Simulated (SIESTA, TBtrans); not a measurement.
**9 atomic layers of GaP(001), P-terminated, between Pt(100) leads (relaxed at zero bias, lead layers held): electron transport**

Aim: how much does the transmission of 9 atomic layers of GaP(001), P-terminated, between Pt(100) leads (relaxed at zero bias, lead layers held) hang on the level of theory, and what does each level cost? The current runs along the third cell vector; the first and last atoms are layers of the leads.

Calculated with SIESTA 5.4.2 and TBtrans 5.4.2; PBE, numerical atomic orbitals (DZP), PseudoDojo norm-conserving files converted to PSML; other levels are named step by step, in the first sound run; inputs show where later runs differ.

## (1) The starting structure

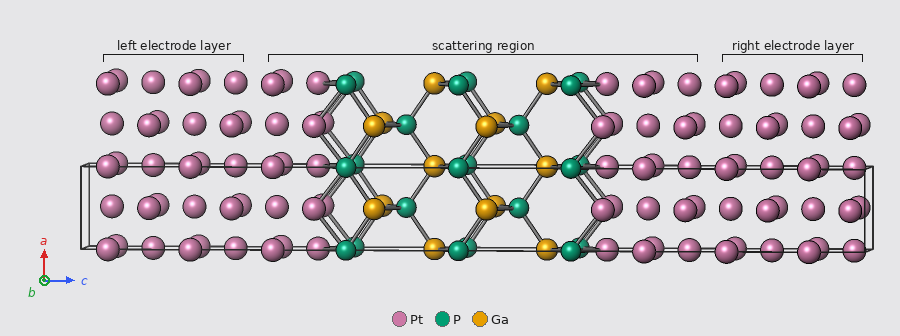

The cell as given, from the side, with the c axis across the page (platinum pink, phosphorus teal, gallium orange). 2×1×1 cells are drawn. Some periodic images of atoms are drawn too.

The cell holds 35 atoms: 26 Pt, 5 P and 4 Ga. Its edges and angles: a = 3.970 Å, b = 3.970 Å, c = 37.724 Å, α = 90.0°, β = 90.0°, γ = 90.0°. Regions: left electrode layer, 8 atoms (8 Pt); scattering region, 19 atoms (10 Pt, 5 P and 4 Ga); right electrode layer, 8 atoms (8 Pt). The structure's axis is c.

## (2) Relaxation with the leads held

Contact distances set the coupling to the leads, so they are relaxed before any transport step; the lead layers are held so that they stay copies of the electrode cell.

Input file RELAX.fdf:

```
SystemLabel RELAX
NumberOfAtoms 35
NumberOfSpecies 3
%block ChemicalSpeciesLabel
  1 78 Pt
  2 15 P
  3 31 Ga
%endblock ChemicalSpeciesLabel
LatticeConstant 1.0 Ang
%block LatticeVectors
  3.970000 0.000000 0.000000
  0.000000 3.970000 0.000000
  0.000000 0.000000 37.724407
%endblock LatticeVectors
AtomicCoordinatesFormat Ang
%block AtomicCoordinatesAndAtomicSpecies
  0.000000 0.000000 0.992500 1
  1.985000 1.985000 0.992500 1
  1.985000 0.000000 2.977500 1
  0.000000 1.985000 2.977500 1
  0.000000 0.000000 4.962500 1
  1.985000 1.985000 4.962500 1
  1.985000 0.000000 6.947500 1
  0.000000 1.985000 6.947500 1
  0.000000 0.000000 8.932500 1
  1.985000 1.985000 8.932500 1
  1.985000 0.000000 10.917500 1
  0.000000 1.985000 10.917500 1
  0.000000 0.000000 12.453688 2
  1.985000 0.000000 13.807692 3
  1.985000 1.985000 15.161696 2
  0.000000 1.985000 16.515700 3
  0.000000 0.000000 17.869703 2
  1.985000 0.000000 19.223707 3
  1.985000 1.985000 20.577711 2
  0.000000 1.985000 21.931715 3
  0.000000 0.000000 23.285718 2
  1.985000 0.000000 24.821907 1
  0.000000 1.985000 24.821907 1
  0.000000 0.000000 26.806907 1
  1.985000 1.985000 26.806907 1
  1.985000 0.000000 28.791907 1
  0.000000 1.985000 28.791907 1
  0.000000 0.000000 30.776907 1
  1.985000 1.985000 30.776907 1
  1.985000 0.000000 32.761907 1
  0.000000 1.985000 32.761907 1
  0.000000 0.000000 34.746907 1
  1.985000 1.985000 34.746907 1
  1.985000 0.000000 36.731907 1
  0.000000 1.985000 36.731907 1
%endblock AtomicCoordinatesAndAtomicSpecies
XC.Functional GGA
XC.Authors PBE
PAO.BasisSize DZP
PAO.EnergyShift 0.01 Ry
PAO.SplitNorm 0.15
Mesh.Cutoff 200 Ry
ElectronicTemperature 1200 K
Spin non-polarized
MaxSCFIterations 100
SCF.MustConverge false
SCF.DM.Tolerance 0.001
SCF.H.Tolerance 0.01 eV
SCF.Mixer.Method Pulay
SCF.Mixer.Weight 0.1
SCF.Mixer.History 8
WriteMullikenPop 1
%block kgrid.MonkhorstPack
  4 0 0 0.0
  0 4 0 0.0
  0 0 1 0.0
%endblock kgrid.MonkhorstPack
Diag.ParallelOverK true
MD.TypeOfRun Broyden
MD.Steps 14
MD.MaxForceTol 0.1 eV/Ang
MD.MaxDispl 0.15 Ang
Geometry.Must.Converge false
WriteForces true
WriteMDXmol true
%block Geometry.Constraints
  atom [1 -- 8]
  atom [28 -- 35]
%endblock Geometry.Constraints
```

Command:

```sh
$ OMP_NUM_THREADS=1 mpirun -n 4 siesta RELAX.fdf > relax.out
```

Log:

```text
[set-up: chosen lines alone; mixer, timer, moment and ruler lines and repeats of a warning are left out throughout]
                           *  WELCOME TO SIESTA  *
reinit: Reading from file RELAX.fdf
reinit: System Label: RELAX
Semicore shell(s) with  8 electrons included in the valence for Pt
Semicore shell(s) with 10 electrons included in the valence for Ga
%block PAO.Basis                 # Define Basis set
# WARNING: This information might be incomplete!
Pt                    5                    # Species label, number of l-shells
 n=5   0   1                         # n, l, Nzeta
   2.496
   1.000
 n=6   0   2                         # n, l, Nzeta
   6.393      4.658
   1.000      1.000
 n=5   1   1                         # n, l, Nzeta
   2.949
   1.000
 n=6   1   1                         # n, l, Nzeta
   6.393
   1.000
 n=5   2   2                         # n, l, Nzeta
   4.859      3.270
   1.000      1.000
P                     2                    # Species label, number of l-shells
 n=3   0   2                         # n, l, Nzeta
   4.859      3.414
   1.000      1.000
 n=3   1   2 P   1                   # n, l, Nzeta, Polarization, NzetaPol
   6.081      4.321
   1.000      1.000
Ga                    4                    # Species label, number of l-shells
 n=4   0   2                         # n, l, Nzeta
   5.761      4.135
   1.000      1.000
 n=4   1   2                         # n, l, Nzeta
   7.969      5.866
   1.000      1.000
 n=3   2   1                         # n, l, Nzeta
   3.094
   1.000
 n=4   2   1                         # n, l, Nzeta
   7.969
   1.000
%endblock PAO.Basis
siesta: System type = bulk
initatomlists: Number of atoms, orbitals, and projectors:     35   631   994
redata: Spin configuration                          = none
redata: Mesh Cutoff                                 =   200.0000 Ry
redata: Max. number of SCF Iter                     =      100
Total number of electrons:   545.000000
siesta: k-grid: Number of k-points = 11
  [ 1 -- 8 ]
  [ 28 -- 35 ]
                        Begin Broyden opt. move =      0
Attempting to read DM from file... Failed...
InitMesh: MESH = 36 x 36 x 324 = 419904
InitMesh: Mesh cutoff (required, used) =   200.000   203.867 Ry
[...]
iscf     Eharris(eV)        E_KS(eV)     FreeEng(eV)     dDmax    Ef(eV) dHmax(eV)
   scf:    1   -90601.341748   -97957.564527   -97959.123749  1.002933  0.075414423.149138
   scf:    2  1032357.297225   255135.598720   255134.983779 53.607298 -3.824734**********
   scf:    3   -86446.823824   -96523.842952   -96524.391123 53.911957 -1.130369255.867498
   scf:    4   -97878.318961  -100573.638133  -100574.892205  1.549025 -1.703881240.232349
   scf:    5  -101534.389033  -101177.196035  -101178.528787  0.224111 -1.817210142.033881
   scf:    6  -101228.486670  -101251.628746  -101252.960359  0.097388 -1.812208127.877085
   scf:    7   -97921.663618  -100701.254639  -100702.395978  0.514919 -1.530338231.540641
   scf:    8  -100212.335629  -101415.836804  -101417.217840  0.382339 -1.888813 97.462561
   scf:    9  -101431.169768  -101587.054279  -101588.564664  0.198648 -1.953283 41.407771
   scf:   10  -101287.794818  -101535.246417  -101536.662684  0.154634 -2.011863 68.147533
   scf:   11  -100893.808222  -101456.000347  -101457.377131  0.382164 -2.372919101.973216
   scf:   12  -101545.004261  -101620.879547  -101622.420135  0.187340 -2.456600 18.447402
[... 87 or more further cycles, with the geometry moves between them ...]
   scf:    4  -101637.087913  -101625.042254  -101626.553691  0.065915 -2.554424 11.388481
   scf:    5  -101625.945109  -101626.657457  -101628.171449  0.012780 -2.558279  8.935225
   scf:    6  -101628.122151  -101627.569667  -101629.085017  0.007805 -2.556170  5.533734
   scf:    7  -101628.286874  -101627.990131  -101629.505693  0.003635 -2.555820  3.755690
   scf:    8  -101628.247895  -101628.133577  -101629.649521  0.001464 -2.554356  2.607937
   scf:    9  -101628.243509  -101628.193748  -101629.709971  0.000973 -2.553618  1.842123
   scf:   10  -101628.260352  -101628.253148  -101629.770368  0.002182 -2.551488  0.128008
   scf:   11  -101628.253627  -101628.253479  -101629.770646  0.000164 -2.551197  0.066699
   scf:   12  -101628.253336  -101628.253456  -101629.770714  0.000142 -2.551126  0.017658
   scf:   13  -101628.253431  -101628.253445  -101629.770720  0.000086 -2.551061  0.012136
   scf:   14  -101628.253457  -101628.253453  -101629.770719  0.000023 -2.551071  0.013756
   scf:   15  -101628.253470  -101628.253463  -101629.770723  0.000034 -2.551063  0.006390
SCF Convergence by DM+H criterion
max |DM_out - DM_in|         :     0.0000335701
max |H_out - H_in|      (eV) :     0.0063898284
SCF cycle converged after 15 iterations
[...]
siesta: E_KS(eV) =          -101628.2535
[...]
Max    0.042022    constrained
[...]
outcoor: Relaxed atomic coordinates (Ang):
[...]
siesta: Final energy (eV):
siesta:  Band Struct. =  -16461.630975
siesta:       Kinetic =   33512.506617
siesta:       Hartree =  177803.448976
siesta:         Edftu =       0.000000
siesta:       Eso     =       0.000000
siesta:    Ext. field =       0.000000
siesta:         Exch. =  -18193.324205
siesta:         Corr. =   -1170.335329
siesta:     Bulk bias =       0.000000
siesta:   Exch.-corr. =  -19363.659534
siesta:  Ion-electron = -391761.363623
siesta:       Ion-ion =   98180.814102
siesta:       Ekinion =       0.000000
siesta: D3 dispersion =       0.000000
siesta:         Total = -101628.253463
siesta:         Fermi =      -2.551063
[...]
WARNING: BASIS_ENTHALPY and BASIS_HARRIS_ENTHALPY files are deprecated. They will be removed in future releases.
[...]
Job completed
Job completed
```

Elapsed: 6.1 min, on 4 MPI ranks of Arm Neoverse V2, shared host; peak memory 1.3 GiB.

Step by step:

| step | energy less that of the first step (eV) |
| --- | --- |
| 1 | 0.0000 |
| 2 | -0.2067 |
| 3 | -0.3999 |
| 4 | -0.4112 |

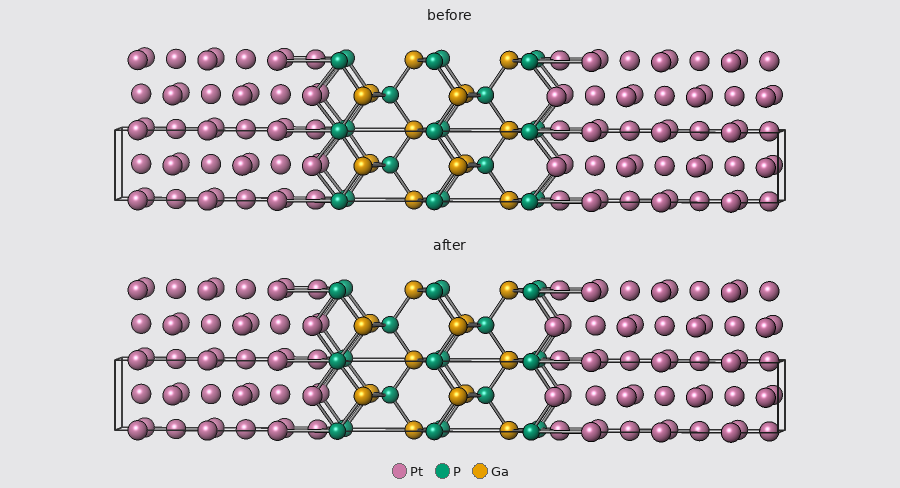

The structure before and after the relaxation, drawn at the same scale.

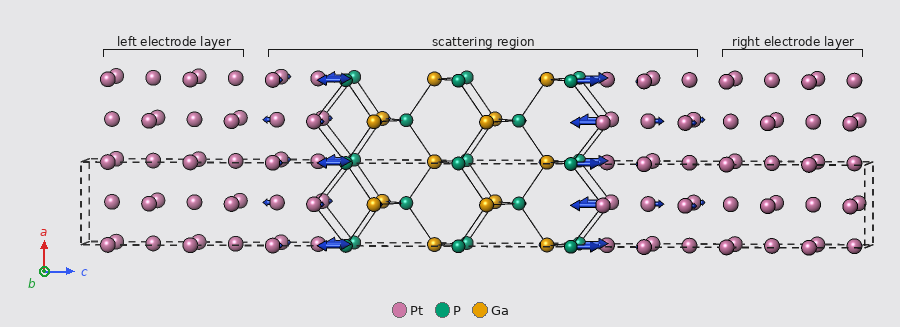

Displacements in the relaxation, exaggerated; the longest in the cell stands for 0.11 Å. 2×1×1 cells are drawn. Some periodic images of atoms are drawn too.

The atoms that moved most (Å):

| atom | dx | dy | dz | length |
| --- | --- | --- | --- | --- |
| Pt12 | 0.000 | 0.000 | 0.114 | 0.114 |
| Pt22 | 0.000 | 0.000 | -0.114 | 0.114 |
| P21 | 0.000 | 0.000 | 0.102 | 0.102 |
| P13 | 0.000 | 0.000 | -0.102 | 0.102 |
| Pt25 | 0.000 | 0.000 | 0.042 | 0.042 |
| Pt10 | 0.000 | 0.000 | -0.035 | 0.035 |
| Pt26 | 0.000 | 0.000 | 0.023 | 0.023 |
| Pt11 | 0.000 | 0.000 | 0.018 | 0.018 |

The relaxed structure:

```cif
data_structure
_symmetry_space_group_name_H-M 'P 1'
_symmetry_Int_Tables_number 1
_cell_length_a 3.9700
_cell_length_b 3.9700
_cell_length_c 37.7244
_cell_angle_alpha 90.000
_cell_angle_beta 90.000
_cell_angle_gamma 90.000
_cell_volume 594.57
loop_
_atom_site_label
_atom_site_type_symbol
_atom_site_fract_x
_atom_site_fract_y
_atom_site_fract_z
_atom_site_occupancy
Pt1 Pt 0.00000 0.00000 0.02631 1
Pt2 Pt 0.50000 0.50000 0.02631 1
Pt3 Pt 0.50000 0.00000 0.07893 1
Pt4 Pt 0.00000 0.50000 0.07893 1
Pt5 Pt 0.00000 0.00000 0.13155 1
Pt6 Pt 0.50000 0.50000 0.13155 1
Pt7 Pt 0.50000 0.00000 0.18416 1
Pt8 Pt 0.00000 0.50000 0.18416 1
Pt9 Pt 0.00000 0.00000 0.23721 1
Pt10 Pt 0.50000 0.50000 0.23586 1
Pt11 Pt 0.50000 0.00000 0.28987 1
Pt12 Pt 0.00000 0.50000 0.29244 1
P13 P 0.00000 0.00000 0.32743 1
Ga14 Ga 0.50000 0.00000 0.36630 1
P15 P 0.50000 0.50000 0.40165 1
Ga16 Ga 0.00000 0.50000 0.43771 1
P17 P 0.00000 0.00000 0.47369 1
Ga18 Ga 0.50000 0.00000 0.50967 1
P19 P 0.50000 0.50000 0.54573 1
Ga20 Ga 0.00000 0.50000 0.58108 1
P21 P 0.00000 0.00000 0.61996 1
Pt22 Pt 0.50000 0.00000 0.65497 1
Pt23 Pt 0.00000 0.50000 0.65754 1
Pt24 Pt 0.00000 0.00000 0.71033 1
Pt25 Pt 0.50000 0.50000 0.71170 1
Pt26 Pt 0.50000 0.00000 0.76383 1
Pt27 Pt 0.00000 0.50000 0.76338 1
Pt28 Pt 0.00000 0.00000 0.81584 1
Pt29 Pt 0.50000 0.50000 0.81584 1
Pt30 Pt 0.50000 0.00000 0.86845 1
Pt31 Pt 0.00000 0.50000 0.86845 1
Pt32 Pt 0.00000 0.00000 0.92107 1
Pt33 Pt 0.50000 0.50000 0.92107 1
Pt34 Pt 0.50000 0.00000 0.97369 1
Pt35 Pt 0.00000 0.50000 0.97369 1
```

This step gave:

| Item | Value |
| --- | --- |
| free energy | -101629.7707 eV |
| Fermi energy | -2.551 eV |
| orbitals | 631 |
| largest force component on a free atom | 0.04202 eV/Å |
| geometry steps | 5 |

The path lists 4 of the run's 5 geometries; the energy of the last one is missing from the table. From the first geometry to the last the energy changes by -0.413 eV.

## (3) The electrode

This step: PBE, numerical atomic orbitals (DZP), PseudoDojo norm-conserving files converted to PSML; periodic bulk run (SIESTA 5.4.2).

System of this step: principal layer of the lead. The cell holds 8 atoms: 8 Pt. Its edges and angles: a = 3.970 Å, b = 3.970 Å, c = 7.940 Å, α = 90.0°, β = 90.0°, γ = 90.0°. The structure's axis is c.

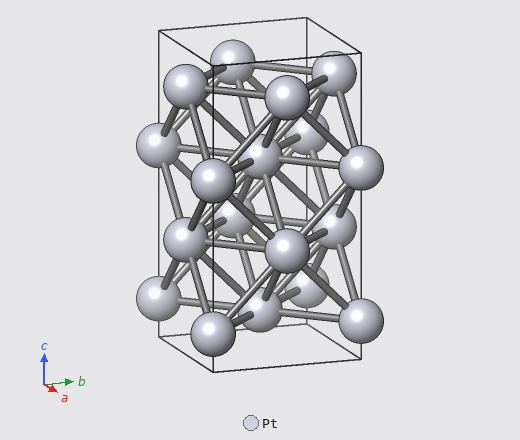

The cell of this step (platinum light grey). Some periodic images of atoms are drawn too.

The half-infinite leads enter through self-energies, which come from the Hamiltonian of one bulk principal layer. This run also gives the lead's Fermi level, to which the junction is matched.

Input file ELEC.fdf:

```
SystemLabel ELEC
NumberOfAtoms 8
NumberOfSpecies 3
%block ChemicalSpeciesLabel
  1 78 Pt
  2 15 P
  3 31 Ga
%endblock ChemicalSpeciesLabel
LatticeConstant 1.0 Ang
%block LatticeVectors
  3.970000 0.000000 0.000000
  0.000000 3.970000 0.000000
  0.000000 0.000000 7.940000
%endblock LatticeVectors
AtomicCoordinatesFormat Ang
%block AtomicCoordinatesAndAtomicSpecies
  0.000000 0.000000 0.992500 1
  1.985000 1.985000 0.992500 1
  1.985000 0.000000 2.977500 1
  0.000000 1.985000 2.977500 1
  0.000000 0.000000 4.962500 1
  1.985000 1.985000 4.962500 1
  1.985000 0.000000 6.947500 1
  0.000000 1.985000 6.947500 1
%endblock AtomicCoordinatesAndAtomicSpecies
XC.Functional GGA
XC.Authors PBE
PAO.BasisSize DZP
PAO.EnergyShift 0.01 Ry
PAO.SplitNorm 0.15
Mesh.Cutoff 300 Ry
ElectronicTemperature 300 K
Spin non-polarized
MaxSCFIterations 200
SCF.MustConverge true
SCF.DM.Tolerance 0.0001
SCF.H.Tolerance 0.001 eV
SCF.Mixer.Method Pulay
SCF.Mixer.Weight 0.05
SCF.Mixer.History 10
WriteMullikenPop 1
%block kgrid.MonkhorstPack
  8 0 0 0.0
  0 8 0 0.0
  0 0 12 0.0
%endblock kgrid.MonkhorstPack
Diag.ParallelOverK true
TS.HS.Save true
TS.DE.Save true
```

Command:

```sh
$ OMP_NUM_THREADS=1 mpirun -n 4 siesta ELEC.fdf > periodic.lead.out
```

Log:

```text
[set-up: chosen lines alone; mixer, timer, moment and ruler lines and repeats of a warning are left out throughout]
                           *  WELCOME TO SIESTA  *
reinit: Reading from file ELEC.fdf
reinit: System Label: ELEC
Semicore shell(s) with  8 electrons included in the valence for Pt
Semicore shell(s) with 10 electrons included in the valence for Ga
%block PAO.Basis                 # Define Basis set
# WARNING: This information might be incomplete!
Pt                    5                    # Species label, number of l-shells
 n=5   0   1                         # n, l, Nzeta
   2.496
   1.000
 n=6   0   2                         # n, l, Nzeta
   6.393      4.658
   1.000      1.000
 n=5   1   1                         # n, l, Nzeta
   2.949
   1.000
 n=6   1   1                         # n, l, Nzeta
   6.393
   1.000
 n=5   2   2                         # n, l, Nzeta
   4.859      3.270
   1.000      1.000
P                     2                    # Species label, number of l-shells
 n=3   0   2                         # n, l, Nzeta
   4.859      3.414
   1.000      1.000
 n=3   1   2 P   1                   # n, l, Nzeta, Polarization, NzetaPol
   6.081      4.321
   1.000      1.000
Ga                    4                    # Species label, number of l-shells
 n=4   0   2                         # n, l, Nzeta
   5.761      4.135
   1.000      1.000
 n=4   1   2                         # n, l, Nzeta
   7.969      5.866
   1.000      1.000
 n=3   2   1                         # n, l, Nzeta
   3.094
   1.000
 n=4   2   1                         # n, l, Nzeta
   7.969
   1.000
%endblock PAO.Basis
siesta: System type = bulk
initatomlists: Number of atoms, orbitals, and projectors:      8   152   256
redata: Spin configuration                          = none
redata: Mesh Cutoff                                 =   300.0000 Ry
redata: Max. number of SCF Iter                     =      200
Total number of electrons:   144.000000
siesta: k-grid: Number of k-points = 424
Attempting to read DM from file... Failed...
InitMesh: MESH = 48 x 48 x 90 = 207360
InitMesh: Mesh cutoff (required, used) =   300.000   355.096 Ry
[...]
iscf     Eharris(eV)        E_KS(eV)     FreeEng(eV)     dDmax    Ef(eV) dHmax(eV)
   scf:    1   -28371.127373   -28402.120645   -28402.149347  1.024533  0.466691  9.488851
   scf:    2   -28409.007988   -28405.614736   -28405.644278  0.077536  0.211273  8.510720
   scf:    3   -28426.274392   -28419.865586   -28419.902505  0.588561 -2.044163  0.101860
   scf:    4   -28419.871325   -28419.872344   -28419.909075  0.014690 -1.982768  0.155258
   scf:    5   -28419.874592   -28419.873744   -28419.911260  0.011533 -2.054573  0.011317
   scf:    6   -28419.873745   -28419.873745   -28419.911264  0.000118 -2.055221  0.009503
   scf:    7   -28419.873738   -28419.873744   -28419.911273  0.000676 -2.060501  0.000355
mix: Pulay -- inversion failed, > SVD [rank/size] 3 / 6
   scf:    8   -28419.873744   -28419.873744   -28419.911273  0.000019 -2.060435  0.000077
SCF Convergence by DM+H criterion
max |DM_out - DM_in|         :     0.0000192685
max |H_out - H_in|      (eV) :     0.0000774603
SCF cycle converged after 8 iterations
[...]
siesta: E_KS(eV) =           -28419.8737
[...]
Max    0.005025    constrained
[...]
siesta: Final energy (eV):
siesta:  Band Struct. =   -4672.665857
siesta:       Kinetic =    8100.713363
siesta:       Hartree =    4254.473955
siesta:         Edftu =       0.000000
siesta:       Eso     =       0.000000
siesta:    Ext. field =       0.000000
siesta:         Exch. =   -4855.865259
siesta:         Corr. =    -313.940213
siesta:     Bulk bias =       0.000000
siesta:   Exch.-corr. =   -5169.805471
siesta:  Ion-electron =  -17576.542011
siesta:       Ion-ion =  -18028.713579
siesta:       Ekinion =       0.000000
siesta: D3 dispersion =       0.000000
siesta:         Total =  -28419.873744
siesta:         Fermi =      -2.060435
[...]
WARNING: BASIS_ENTHALPY and BASIS_HARRIS_ENTHALPY files are deprecated. They will be removed in future releases.
[...]
Mulliken Atomic Populations:
Atom #   charge [q] valence [e]  Species
     1     0.000000   18.000000  Pt
     2    -0.000000   18.000000  Pt
     3     0.000000   18.000000  Pt
     4    -0.000000   18.000000  Pt
     5     0.000000   18.000000  Pt
     6    -0.000000   18.000000  Pt
     7     0.000000   18.000000  Pt
     8    -0.000000   18.000000  Pt
--------------------
 Total     0.000000
[...]
Job completed
Job completed
```

Run time: 20 s. Hardware: 4 MPI ranks; peak memory 0.83 GiB.

This step gave:

| Quantity | Value |
| --- | --- |
| free energy | -28419.9113 eV |
| Fermi energy | -2.060 eV |
| orbitals | 152 |
| largest coupling past the next principal layer | 0 eV |

SIESTA lists orbital radii in bohr. The longest on the lead's atoms, 6.39 bohr, is 3.38 Å, so two such orbitals overlap up to 6.77 Å; the nearest atoms of layers two apart are 10.12 Å apart. The projectors of the pseudopotentials let the Hamiltonian reach a little farther than the overlap.

The open system couples each principal layer to its neighbours alone. The stored Hamiltonian has no element past the next layer.

(Continued in part 2 of 3.)

[Logs are printed without paths, hosts, clocks, repeated set-up lines and the standing remarks that a program may print on its own settings, such as how far it seeks lower states.]

[Hosts, paths, dates, database ids (printed as entryN), source tags and the programs' standing remarks are cut or masked in the printed files.]

[The hand estimate by Mott's formula is printed only where it lies within 25 % of the full integral.]
